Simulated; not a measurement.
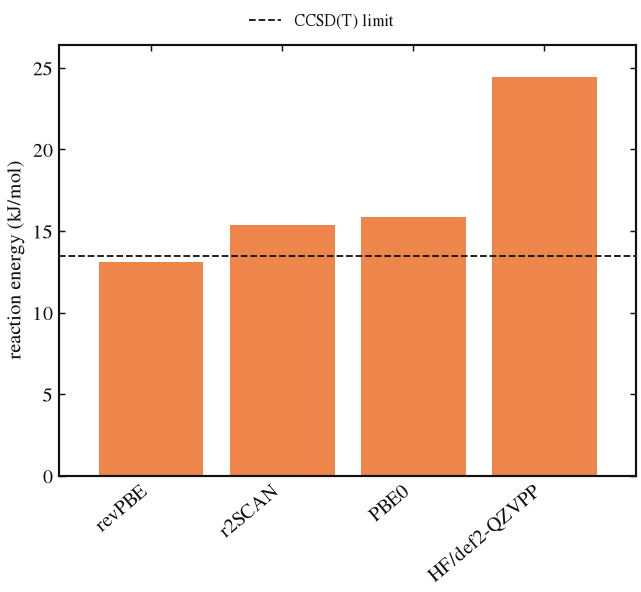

Electronic reaction energy of SnCl₂ ([Cl][Sn][Cl]) [singlet] + CH₅FGeSe ([CH3][GeH]([F])[SeH]) → SnClF ([F][Sn][Cl]) [singlet] + CH₅ClGeSe ([CH3][GeH]([Cl])[SeH]) (SMILES in brackets) at several levels (functionals in def2-TZVPP unless a basis is named), isolated molecules at PBE0-D4 triple-zeta geometries, minima by their frequencies, no zero-point or thermal terms. The line is frozen-core CCSD(T) at the basis limit (MP2 extrapolated from triple and quadruple zeta, plus CCSD(T) less MP2 in a smaller set). Core potentials past Kr.

### Which level comes closest to the line (CCSD(T) limit), and which misses most?

Closest revPBE (13.1 kJ/mol), against 13.5 kJ/mol; farthest HF/def2-QZVPP (24.5 kJ/mol).

### Give the values.

| level | kJ/mol | less CCSD(T) limit |
| --- | --- | --- |
| revPBE | 13.1 | −0.4 |
| r2SCAN | 15.4 | 1.9 |
| PBE0 | 15.9 | 2.4 |
| HF/def2-QZVPP | 24.5 | 11.0 |
| CCSD(T) limit | 13.5 | 0.0 |

Note: no scalar relativity up to krypton; outer-core shells are correlated without core-valence functions, which makes the correlated values less sure; spin-orbit coupling is left out, and with Sn it can shift these values.
